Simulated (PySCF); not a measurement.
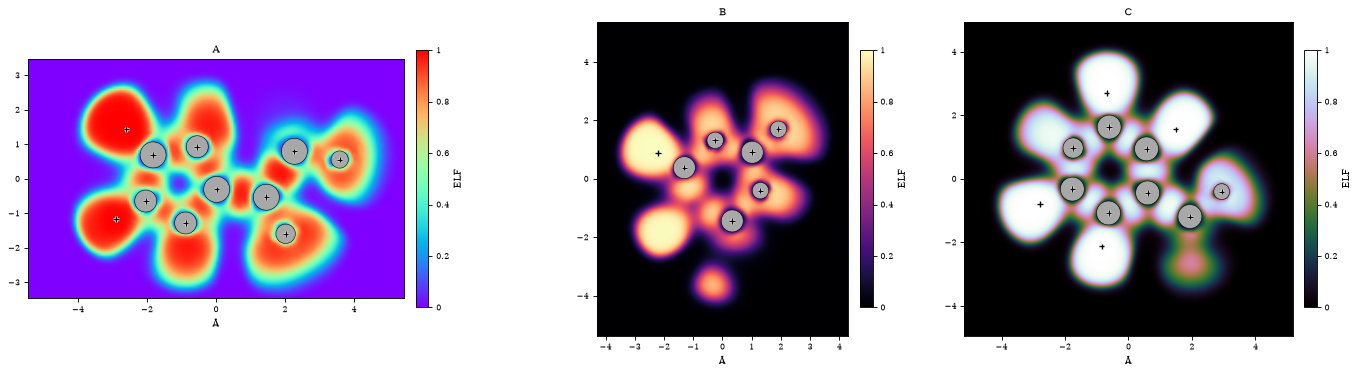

The ELF of 3 systems, each on a plane through atoms (crosses mark nuclei in the plane; grey discs cover the cores).

All numbers below come from PBE0/pcSseg-1, SCF density, gas phase, non-relativistic in PySCF 2.14.0.

System 1: C₆H₄F₃N (SMILES FC(F)(F)c1ccncc1), the plane of atoms C5, C6 and H11. Geometry: GFN2-xTB, MD frame at 250 fs, 300 K.

```csv
atom,x (Å),y (Å),z (Å)
F,2.6404,-0.4586,0.7320
C,1.7828,-0.4531,-0.3208
F,2.0941,-1.6089,-0.9402
F,2.2092,0.5406,-1.0202
C,0.3151,-0.2960,0.0702
C,-0.3381,0.9145,-0.1105
C,-1.6567,1.0691,0.1998
N,-2.2979,0.0885,0.7957
C,-1.7435,-1.0695,0.9646
C,-0.4416,-1.3087,0.6337
H,0.1573,1.7911,-0.5611
H,-2.2138,1.9856,0.0596
H,-2.4251,-1.8922,1.3212
H,-0.1407,-2.3068,0.8987
```

System 2: C₅H₇FO₃ (SMILES O=C1OCC[C@H](CF)O1), the plane of atoms O3, C2 and O9. Geometry: GFN2-xTB.

```xyz
16

O    -1.5043    2.8216   -0.0261
C    -1.1025    1.6997   -0.0179
O    -1.8866    0.6950    0.3689
C    -1.3533   -0.6142    0.5260
C    -0.3836   -0.9340   -0.6037
C     0.6951    0.1483   -0.6352
C     1.8449   -0.0958    0.3522
F     1.3999   -0.4433    1.6000
O     0.1541    1.4508   -0.4224
H    -0.8618   -0.6852    1.5011
H    -2.2183   -1.2806    0.5137
H    -0.9261   -0.9342   -1.5513
H     0.0689   -1.9124   -0.4518
H     1.1591    0.1953   -1.6305
H     2.4725   -0.9206    0.0016
H     2.4343    0.8184    0.4640
```

System 3: C₄H₂F₃N₃O, the plane of atoms N4, C5 and H12. Geometry: GFN2-xTB.

```yaml
atoms:
  - { symbol: O, position_ang: [-1.2308, -1.5108, 1.5770] }
  - { symbol: C, position_ang: [-1.0045, -0.6737, 0.7508] }
  - { symbol: C, position_ang: [0.3024, -0.3001, 0.2233] }
  - { symbol: N, position_ang: [0.4822, 0.6628, -0.7181] }
  - { symbol: C, position_ang: [1.7698, 0.6821, -0.9065] }
  - { symbol: N, position_ang: [2.3588, -0.2389, -0.1066] }
  - { symbol: N, position_ang: [1.4409, -0.8614, 0.6076] }
  - { symbol: C, position_ang: [-2.1627, 0.1560, 0.1158] }
  - { symbol: F, position_ang: [-2.2260, -0.0146, -1.2099] }
  - { symbol: F, position_ang: [-2.0188, 1.4656, 0.3510] }
  - { symbol: F, position_ang: [-3.3442, -0.2068, 0.6166] }
  - { symbol: H, position_ang: [2.2941, 1.3217, -1.5850] }
  - { symbol: H, position_ang: [3.3344, -0.4814, -0.0052] }
```

Which map belongs to which system?

Answer. Panel A is system 3, C₄H₂F₃N₃O: the plane holds O, C, N, F and H. C–O (1.20 Å): the ELF peaks at about 0.85 between the atoms; a multiple bond. Panel B is system 2, C₅H₇FO₃: the plane holds O, C and H. C–O (1.19 Å): the ELF peaks at about 0.85 between the atoms; a short, multiple covalent bond. Panel C is system 1, C₆H₄F₃N: the plane holds C, F, N and H. C–F (1.29 Å): the ELF peaks at about 0.85 between the atoms: a polar covalent bond.

Run times: 3 timed runs behind this (PBE0/pcSseg-1 NMR shielding; inputs of 13 to 16 atoms) took 25 to 37 s of wall time each, on one thread of Intel Xeon 6975P-C or Intel Xeon Platinum 8488C. The hosts were shared with other jobs, which can slow a run.
